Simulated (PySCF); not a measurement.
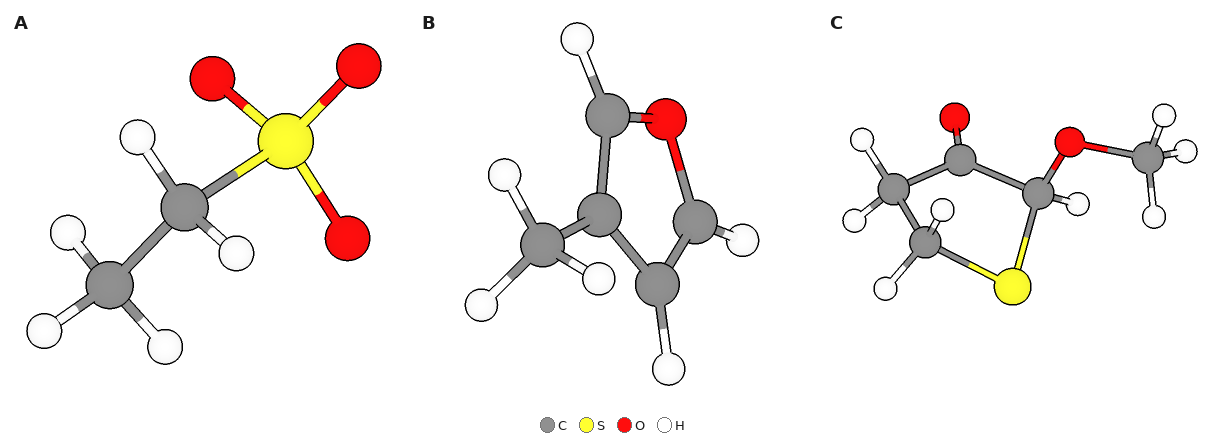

Simulated data, not a measurement (program: PySCF).

```xyz
11
charge -1, multiplicity 1
C    -1.2715   -0.2907    0.3556
C    -0.1898    0.7418    0.1949
S     1.3585   -0.2203   -0.0527
O     1.1181   -1.0038   -1.2646
O     2.4098    0.7872   -0.2032
O     1.4899   -1.0298    1.1588
H    -1.0098   -0.9253    1.1996
H    -1.2808   -0.9122   -0.5372
H    -2.2646    0.1399    0.5133
H    -0.0401    1.3518    1.0802
H    -0.3143    1.3640   -0.6858
```

**Which picture belongs to the input above?**

A. The file holds C2H5O3S(-), `CCS(=O)(=O)[O-]`.

Timing: 3 timed runs behind this (inputs of 11 to 16 atoms) needed 16 to 83 s of wall time each, on one thread (processor not recorded).
